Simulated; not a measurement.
# Sr3EuAl8Si8 (Eu on 25 % of the Sr sites, one arrangement): unfolded bands, part 2 of 3

Wanted: the spectral function A(k,E) of Sr3EuAl8Si8 (Eu on 25 % of the Sr sites, one arrangement) along the parent's path. Spin–orbit coupling is left out of the bands unless a step names it.

DFT, PBE+U, plane-wave PAW, default files, scalar-relativistic.

So far: Starting point; Relaxation.

The structure was built from a prototype and need not be the compound's stable phase.

### 3. Unfolding onto the small cell

The supercell folds the bands of 4 small cells together. Projecting each state on the small cell's wave vectors undoes that and gives the initial-state part of what angle-resolved photoemission maps, without matrix elements.

input.yaml reads:

```yaml
crystal:
  lattice:
    - [4.1880388328, -7.2538960424, 0.0]
    - [-4.1880388328, -7.2538960424, 0.0]
    - [-2.0940194164, 3.6269480212, -7.3941617075]
  atoms:
    - { symbol: Eu, position: [0.5, 0.5, 0.0], spin: 7.0 }
    - { symbol: Sr, position: [0.0, 0.5, 0.0] }
    - { symbol: Sr, position: [0.5, 0.0, 0.0] }
    - { symbol: Sr, position: [0.0, 0.0, 0.0] }
    - { symbol: Si, position: [0.1970439018, 0.3340518814, 0.7265767078] }
    - { symbol: Si, position: [0.6954809246, 0.3340518814, 0.7265767078] }
    - { symbol: Si, position: [0.196601106, 0.8321148109, 0.7253170229] }
    - { symbol: Si, position: [0.6956619973, 0.8331499424, 0.724473937] }
    - { symbol: Si, position: [0.3043380027, 0.1668500576, 0.275526063] }
    - { symbol: Si, position: [0.803398894, 0.1678851891, 0.2746829771] }
    - { symbol: Si, position: [0.3045190754, 0.6659481186, 0.2734232922] }
    - { symbol: Si, position: [0.8029560982, 0.6659481186, 0.2734232922] }
    - { symbol: Al, position: [0.0209940968, 0.3335227459, 0.3753933747] }
    - { symbol: Al, position: [0.520876532, 0.3335227459, 0.3753933747] }
    - { symbol: Al, position: [0.0204284119, 0.8330631185, 0.3739199424] }
    - { symbol: Al, position: [0.5204689247, 0.8331477241, 0.3740855735] }
    - { symbol: Al, position: [0.4795310753, 0.1668522759, 0.6259144265] }
    - { symbol: Al, position: [0.9795715881, 0.1669368815, 0.6260800576] }
    - { symbol: Al, position: [0.479123468, 0.6664772541, 0.6246066253] }
    - { symbol: Al, position: [0.9790059032, 0.6664772541, 0.6246066253] }
magnetization:
  spin_polarized: true
kpoints:
  mp_grid: { grid: [6, 6, 6] }
scf:
  occupations: { method: fermi_dirac, width: 0.05 }
  n_extra_bands: 23
hamiltonian:
  xc: pbe
  pseudopotentials: { kind: paw }
  hubbard: [{ species: Eu, l: f, u_eff: 6 }]
output:
  forces: true
  stress: true
  efg: { contact_densities: true }
  dos:
    projected:
      site_lists:
        Eu: [0]
        Sr: [1, 2, 3]
        Si: [4, 5, 6, 7, 8, 9, 10, 11]
        Al: [12, 13, 14, 15, 16, 17, 18, 19]
    de: 0.05
    e_range: [-30, 12]
    method: { smearing: { sigma: 0.1, scheme: gaussian } }
  eigenstates:
    kpoints:
      - [0.0, 0.0, 0.0]
      - [0.0, -0.1, 0.0]
      - [0.0, -0.2, 0.0]
      - [0.0, -0.3, 0.0]
      - [0.0, -0.4, 0.0]
      - [0.0, -0.5, 0.0]
      # [... 36 more points ...]
      - [0.444445, -0.27777667, -0.2222225]
      - [0.333334, -0.333332, -0.166667]
    e_range: [-9.0, 4.0]
    unfold: { supercell_matrix: [[0, -2, 0], [-2, -2, 0], [0, 1, -1]] }
```

Launch:

```
$ dft run input.yaml --threads 8 --pin off --max-ram 12288MiB --backend cpu --events-out ev --progress --plain --runs-dir out
```

Numbers of over 12 decimals in the logs are rounded to 6 here.

What it wrote:

```text
[...]
Sr, Eu: output.efg is read without spin–orbit coupling, which moves field gradients at and beside such atoms by some per cent and up to a factor of two; PAW files take it under magnetization.noncollinear and magnetization.spin_orbit
[...]
Crystal: 20 atoms, lattice volume = 449.263 Å³
Basis set: ecut = 420 eV, 8745 PW (Γ), exchange–correlation on 120×120×120 points (8 copies of the dense FFT grid, shifted against one another)
Bands: 80, of which v1, the nominal top of the filled ones, is band 52 counted from 1 (51 counted from 0)
Symmetry: 4 space group operations
[...]
k-points: 68 of 216
[...]
SCF iter   1: F=—  HF=-28792.658457 eV  |F-HF|=—  |Δ(HF+E_count)|=         —  Δρ=2.13e-2 (↑2.13e-2 ↓1.85e-2)  dr2=1.34e1  dr2_m=4.08e-1  M=6.942 μB ∫|m|=7.100 μB  β_m=0.30  ethr=3.10e-3  ⟨swp⟩=9.4  Hψ=65219  notcnv=0  defer=986
[...]
SCF iter   8: F=—  HF=-28791.530303 eV  |F-HF|=—  |Δ(HF+E_count)|=   8.40e-5  Δρ=6.68e-5 (↑6.68e-5 ↓3.25e-5)  dr2=5.17e-5  dr2_m=4.77e-6  M=7.009 μB ∫|m|=7.301 μB  β_m=0.96  ethr=4.18e-7  ⟨swp⟩=2.0  Hψ=16903  notcnv=0  defer=2
Bands: 75, of which v1, the nominal top of the filled ones, is band 52 counted from 1 (51 counted from 0)
[...]
SCF iter   1: F=—  HF=-28791.530311 eV  |F-HF|=—  |Δ(HF+E_count)|=         —  Δρ=4.59e-5 (↑4.59e-5 ↓3.24e-5)  dr2=4.96e-5  dr2_m=1.88e-6  M=7.009 μB ∫|m|=7.300 μB  ethr=5.18e-8  ⟨swp⟩=4.6  Hψ=104677  notcnv=0  defer=1
iteration 1: the SCF starts in the orbital order of the open f shells that the search before it chose, by its bands or by converging an SCF in each of two, with that order's moments; no other order was found more than 0.2 meV higher (one found slightly lower counts as degenerate)
[...]
SCF iter   2: F=—  HF=-28791.530368 eV  |F-HF|=—  |Δ(HF+E_count)|=         —  Δρ=7.08e-5 (↑7.08e-5 ↓3.41e-5)  dr2=1.96e-4  dr2_m=3.38e-6  M=7.009 μB ∫|m|=7.301 μB  β_m=0.30  ethr=4.81e-8  ⟨swp⟩=2.2  Hψ=17428  notcnv=0
[...]
SCF iter   7: F=-28791.530317 eV  HF=-28791.530317 eV  |F-HF|=2.42e-9  |Δ(HF+E_count)|=  2.98e-10  Δρ=5.37e-7 (↑5.37e-7 ↓5.19e-7)  dr2=8.51e-9  dr2_m=1.88e-11  M=7.009 μB ∫|m|=7.301 μB  ethr=9.71e-11  ⟨swp⟩=7.2  Hψ=50908  notcnv=0
SCF 1 converged in 7 iterations: F = -28791.530317 eV  dr2 = 8.51e-9
[...]
NSCF: frozen V_eff on 44 k-points
SCF converged after 15 iterations (8 of them in the search for the orbital order of the open f shells)
Magnetization: 7.0091 μB (55.0046 up, 47.9954 down)
Absolute magnetization: 7.3022 μB (∫|ρ↑−ρ↓|, with the PAW one-centre terms)
[...]
Per-site moments (μB) at R_I (Å): [(6.893724, 1.297509), (0.00168983, 1.301099), (-0.000320205, 1.301779), (-0.000320205, 1.301779), (-0.00765212, 1.042128), (-0.00765212, 1.042128), (-0.011348, 1.042341), (-0.000942966, 1.042727), (-0.000942966, 1.042727), (-0.011348, 1.042341), (-0.00765212, 1.042128), (-0.00765212, 1.042128), (-0.00192598, 1.042188), (-0.00192598, 1.042188), (-0.00350997, 1.046325), (-0.000921606, 1.042128), (-0.000921606, 1.042128), (-0.00350997, 1.046325), (-0.00192598, 1.042188), (-0.00192598, 1.042188)]
Free energy (F): -28791.530317 eV
[...]
Internal energy: -28791.509873 eV  (E = F + TS)
E sigma→0 (E₀):  -28791.520095 eV
Entropy (-TS):   -0.020444 eV (-1.022 meV/atom)
Fermi energy:    7.131312 eV
[...]
--- Forces (eV/Å), atoms counted from 1 ---
  atom   1  Eu     0.00000000     0.00000000     0.00000000
  atom   2  Sr     0.00000000     0.00000000     0.00000000
  atom   3  Sr    -0.00000000     0.00000000     0.00000000
  atom   4  Sr     0.00000000     0.00000000     0.00000000
  atom   5  Si    -0.00146935    -0.00523850     0.01519572
  atom   6  Si    -0.00527134     0.00134676     0.01519572
  atom   7  Si     0.00456661     0.00263653     0.01801842
  atom   8  Si     0.00130024     0.00075069     0.02171012
  atom   9  Si    -0.00130024    -0.00075069    -0.02171012
  atom  10  Si    -0.00456661    -0.00263653    -0.01801842
  atom  11  Si     0.00527134    -0.00134676    -0.01519572
  atom  12  Si     0.00146935     0.00523850    -0.01519572
  atom  13  Al     0.00258275     0.00662275     0.02781345
  atom  14  Al     0.00702685    -0.00107464     0.02781345
  atom  15  Al    -0.00655075    -0.00378208     0.01730688
  atom  16  Al    -0.00196949    -0.00113708     0.01538050
  atom  17  Al     0.00196949     0.00113708    -0.01538050
  atom  18  Al     0.00655075     0.00378208    -0.01730688
  atom  19  Al    -0.00702685     0.00107464    -0.02781345
  atom  20  Al    -0.00258275    -0.00662275    -0.02781345
  max |Σ_I F_I| component: 6.94e-18 eV/Å
--- Stress (GPa, compression-positive) ---
        0.557507      -0.003184      -0.000459
       -0.003184       0.561184      -0.000265
       -0.000458      -0.000265       0.177401
  P = ⅓ Tr σ = 0.4320 GPa (4.320 kbar)
--- PAW observables at the nuclei: V_zz in 10²¹ V/m², potentials from the cell's mean, atoms counted from 1 ---
  atom   1  Eu V_zz =    -1.403947   η = 0.1617   by run symmetry: allowed
            electrostatic potential = -11494.417629 V   contact ρ = 3677733.632253 e/Å³   contact ρ_s (e/Å³): all electrons +6.584439, valence +66.851757
  atom   2  Sr V_zz =    -0.663959   η = 0.5410   by run symmetry: allowed
[...]
atom   3  Sr V_zz =    -0.675811   η = 0.4750   by run symmetry: allowed
[...]
atom   4  Sr V_zz =    -0.675811   η = 0.4750   by run symmetry: allowed
[...]
atom   5  Si V_zz =    -0.246045   η = 0.4223   by run symmetry: allowed
[...]
atom   6  Si V_zz =    -0.246045   η = 0.4223   by run symmetry: allowed
[...]
atom   7  Si V_zz =    -0.223533   η = 0.6077   by run symmetry: allowed
[...]
atom   8  Si V_zz =    -0.286184   η = 0.1492   by run symmetry: allowed
[...]
atom   9  Si V_zz =    -0.286184   η = 0.1492   by run symmetry: allowed
[...]
atom  10  Si V_zz =    -0.223533   η = 0.6077   by run symmetry: allowed
[...]
atom  11  Si V_zz =    -0.246045   η = 0.4223   by run symmetry: allowed
[...]
atom  12  Si V_zz =    -0.246045   η = 0.4223   by run symmetry: allowed
[...]
atom  13  Al V_zz =    +0.331081   η = 0.0259   by run symmetry: allowed
[...]
atom  14  Al V_zz =    +0.331081   η = 0.0259   by run symmetry: allowed
[...]
atom  15  Al V_zz =    +0.270844   η = 0.0208   by run symmetry: allowed
[...]
atom  16  Al V_zz =    +0.311899   η = 0.0099   by run symmetry: allowed
[...]
atom  17  Al V_zz =    +0.311899   η = 0.0099   by run symmetry: allowed
[...]
atom  18  Al V_zz =    +0.270844   η = 0.0208   by run symmetry: allowed
[...]
atom  19  Al V_zz =    +0.331081   η = 0.0259   by run symmetry: allowed
[...]
atom  20  Al V_zz =    +0.331081   η = 0.0259   by run symmetry: allowed
[...]
--- Band table (eV; the first three rows and the last of 136) ---
  k-point 0 ↑: bands = [... 48 lower, 6.3206, 6.3430, 6.3836, 6.3892, 6.9097, 7.0384, 7.4542, 7.4568, ... 19 higher]
  k-point 1 ↑: bands = [... 48 lower, 5.9991, 6.0537, 6.2773, 6.2799, 6.5629, 6.9814, 7.1592, 7.1902, ... 19 higher]
  k-point 2 ↑: bands = [... 48 lower, 6.0248, 6.0327, 6.0643, 6.0672, 6.2788, 6.9474, 6.9544, 6.9678, ... 19 higher]
  k-point 67 ↓: bands = [... 48 lower, 8.1410, 8.1650, 8.2899, 8.6713, 8.9423, 8.9593, 9.2102, 9.3844, ... 19 higher]
Occupation matrices written to <dir>
```

Run time: 2.3 min. Hardware: 8 threads of Intel Xeon at 2.60GHz (Ice Lake), shared host; peak memory 5 GiB.

Reading the cycles: dr2 is the Hartree energy of the density residual (eV), the measure of convergence; HF is the Harris–Foulkes estimate of the energy, which meets the free energy F at convergence.

This step gave:

```
pressure                                       : 0.4320 GPa
zero of energy                                 : Fermi level
share of occupied states in no projected shell : 0.0117 of the occupied states in the window
DOS at the Fermi level                         : 2.449 states/eV/cell
```

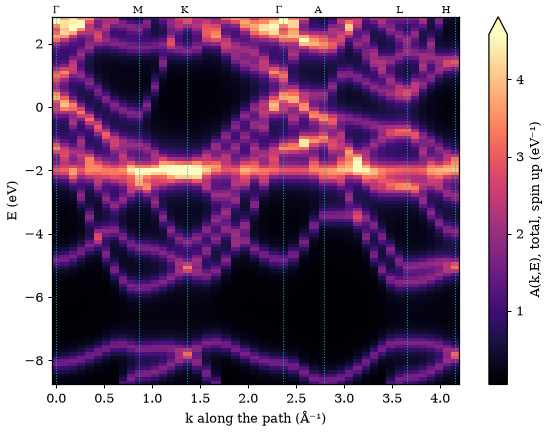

A(k,E), total, spin up over k along the path and E. Zero: Fermi level.

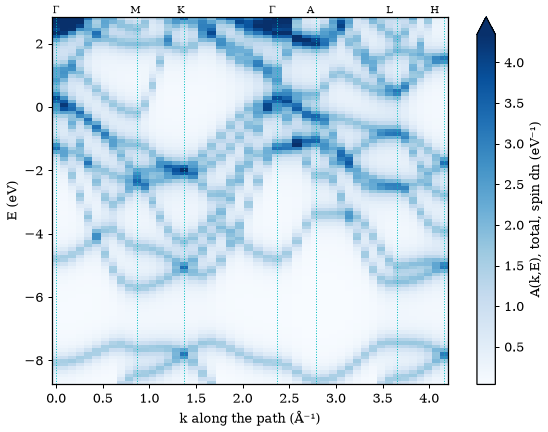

A(k,E), total, spin dn over k along the path and E. Zero: Fermi level.

Peaks of A(k,E) at the labelled points: for each region the eleven nearest the zero at most, each over 6 % of that point's highest, and the highest may be left out; weight and spread sum the levels within three half widths or 0.3 eV, so near peaks share levels. Peaks of the spectral function, the first 40 of 47 rows:

```csv
point,weight on,E (eV),A (1/eV),weight near the peak,rms spread of levels (eV)
Γ,total,-8.08,3.206,1.999,0.014
Γ,total,-4.8,3.215,2.001,0.034
Γ,total,-2,3.217,1.758,0.086
Γ,total,-1.28,6.857,4.049,0.058
Γ,total,0.3,7.652,6.991,0.293
Γ,total,0.94,5.568,3.99,0.143
Γ,total,2.28,7.652,10.21,0.261
Γ,total,2.76,10.85,11.97,0.304
M,total,-8.44,3.408,2,0.008
M,total,-7.64,3.434,2.001,0.01
M,total,-5.7,3.361,2,0.005
M,total,-4.42,3.38,1.995,0.017
M,total,-2.36,7.298,7.685,0.195
M,total,-2.08,7.603,7.685,0.195
M,total,-1.2,3.845,2.044,0.064
M,total,-0.2,3.456,2.05,0.092
M,total,1.94,3.315,3.988,0.281
M,total,2.48,3.686,3.138,0.242
K,total,-7.8,6.424,3.999,0.005
K,total,-5.06,6.626,3.996,0.005
K,total,-4.26,3.659,2.002,0.016
K,total,-2,10.74,7.657,0.09
K,total,1.8,3.495,2.029,0.055
K,total,2.8,6.245,4.141,0.127
A,total,-8.64,3.204,2,0.008
A,total,-3.42,3.34,1.981,0.027
A,total,-2.1,5.065,3.825,0.128
A,total,-1.02,6.952,3.95,0.043
A,total,-0.34,7.182,4.063,0.064
A,total,0.38,3.976,2.045,0.075
A,total,2,7.672,5.984,0.126
L,total,-8.54,3.328,2.001,0.005
L,total,-7.44,3.365,1.999,0.005
L,total,-5.52,3.723,3.997,0.252
L,total,-5.04,3.722,3.999,0.253
L,total,-2.5,6.915,5.578,0.23
L,total,-2,3.649,5.787,0.243
L,total,-0.78,6.464,3.969,0.051
L,total,0.46,6.083,3.971,0.07
L,total,1.74,4.083,4.014,0.213
```

The DOS has structure finer than the step of the table below, so its rows give means over 2 eV, whole bins alone (the curve runs from -21.1 to 2.52 eV). Peaks (eV: height): total -19.3: 15.6, -17.3: 74.2, -7.5: 18.0, -2.0: 33.4; Si 3p -5.4: 4.42, -4.0: 4.18, -2.5: 8.47, -1.2: 10.9; Al 3p -7.5: 6.16, -2.6: 6.00, 1.6: 3.80, 2.0: 4.13; Si 3s -8.6: 3.71, -7.5: 10.6, -4.0: 1.69; Al 3s -5.4: 3.77, -4.6: 1.96, 1.2: 2.11, 1.6: 1.92.

* holds the states left over by the projection beside any projected weight of its own, shared among the starred shells. DOS against E, zero at the Fermi level; means over each step; 7 of 14 lines; values in states/eV/cell:

```csv
E (eV),total,Si 3p,Al 3p,Si 3s,Al 3s,Eu 4f,Eu 5d
-20,1.50,0.0171,0.00802,0.00329,7.5e-4,0,4.7e-6
-18,9.33,0.126,0.0627,0.0271,0.00662,1.7e-4,0.00950
-16,1.17,0.0152,0.00644,0.00282,6.5e-4,0,1.3e-4
-14,0,0,0,0,0,0,0
-12,0,0,0,0,0,0,0
-10,1.96,0.176,0.355,0.703,0.572,2.8e-4,0.0245
-8,6.04,0.227,1.82,3.07,0.582,0.00289,0.104
-6,2.31,1.01,0.259,0.0869,0.840,0.00186,0.0437
-4,6.73,2.91,1.42,0.876,1.02,0.0262,0.123
-2,15.3,6.83,3.41,0.323,0.288,3.42,0.388
0,5.16,2.59,0.964,0.183,0.427,0.0395,0.346
```

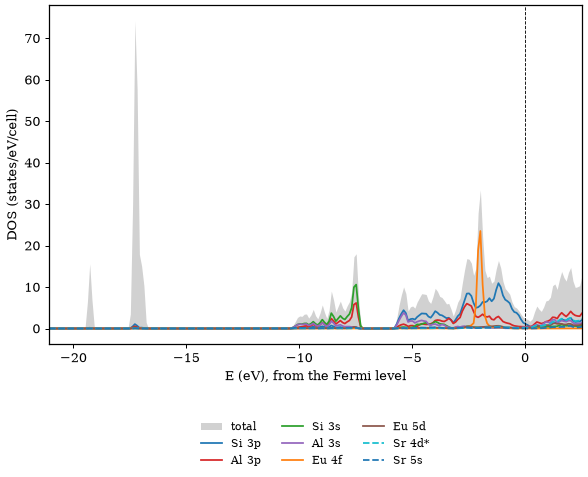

DOS, plotted against E.

Simulated valence spectra by photon energy, shown to 13 eV, since a deeper line would dwarf them at some energies; the 100 % can be that line's tail at the edge; this run's widths, added to any smearing of the DOS itself: Gaussian 0.15 eV, Lorentzian 0.05 eV plus 0.03 an eV of depth. Intensity against binding energy, zero at the Fermi level; values in % of the maximum within 13 eV:

```csv
binding energy (eV),21.2 eV,150 eV,1253.6 eV,1486.7 eV,5950 eV
0,12.6,0.742,0.909,1.01,3.36
2,96.9,94.4,94.4,94.4,95.0
4,28.4,2.83,4.20,4.89,24.4
6,3.15,0.329,0.596,0.706,3.81
8,15.6,1.81,4.47,5.44,33.7
10,6.39,0.746,1.96,2.39,15.3
12,-,0.0697,0.361,0.457,3.44
```

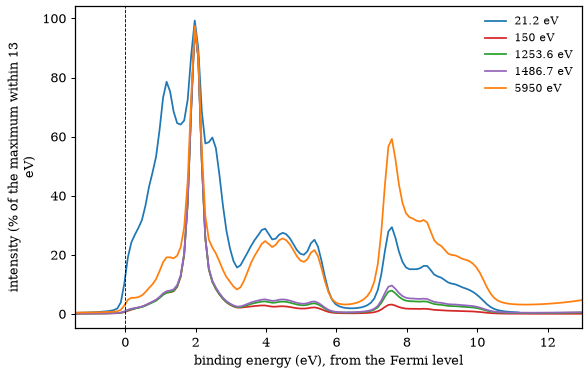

Intensity against binding energy.

Maxima picked by a test of local sharpness, so broad peaks and shoulders can be missing; peaks within 0.45 eV of a curve's cut are left out. Valence peaks, by row:

```csv
photon energy (eV),binding energy (eV),height (% of the maximum within 13 eV),main shell,its share (%)
21.2,8.55,16.47,Si 3s,33.07
21.2,7.55,29.79,Si 3s,43.94
21.2,5.35,25.26,Si 3p,32.34
21.2,4.45,27.48,Si 3p,32.29
21.2,3.95,29.05,Si 3p,32.86
21.2,2.45,59.8,Si 3p,33.47
21.2,2,100,Eu 4f,56.91
21.2,1.2,78.75,Eu 5d,35.95
150,17.25,9.165,Sr 4p,92.13
150,2,100,Eu 4f,97.12
1254,19.25,11.88,Eu 5p,86.64
1254,17.25,76.05,Sr 4p,91.36
1254,7.55,8.028,Si 3s,85.79
1254,4.45,4.21,Si 3s,33.09
1254,3.95,4.28,Si 3s,38.21
1254,2,100,Eu 4f,97.13
1487,19.25,15.97,Eu 5p,87.43
1487,17.2,96.89,Sr 4p,89.49
1487,7.55,9.772,Si 3s,86.46
1487,5.35,4.278,Al 3s,57.45
1487,4.45,4.946,Si 3s,34.56
1487,3.95,4.978,Si 3s,40.31
1487,2,100,Eu 4f,96.77
5950,19.25,193.8,Eu 5p,93.19
5950,17.2,703.4,Sr 4p,81.55
5950,8.5,31.89,Si 3s,71.57
5950,7.55,60.08,Si 3s,89.62
5950,5.35,21.77,Al 3s,67.5
5950,4.45,25.6,Si 3s,42.55
5950,3.95,24.7,Si 3s,51.77
5950,2,100,Eu 4f,88.19
5950,1.2,19.34,Eu 5d,22.72
```

(Part 2 of 3 ends here.)

[Logs are printed without paths, hosts, clocks, repeated set-up lines and the standing remarks that a program may print on its own settings, such as how far it seeks lower states.]

[Hosts, paths, dates, database ids (printed as entryN), source tags and the programs' standing remarks are cut or masked in the printed files.]

[Maps of the electrostatic potential energy from the program leave out the sawtooth potential of an applied field or a dipole correction, so their vacuum need not be flat; work functions include it.]
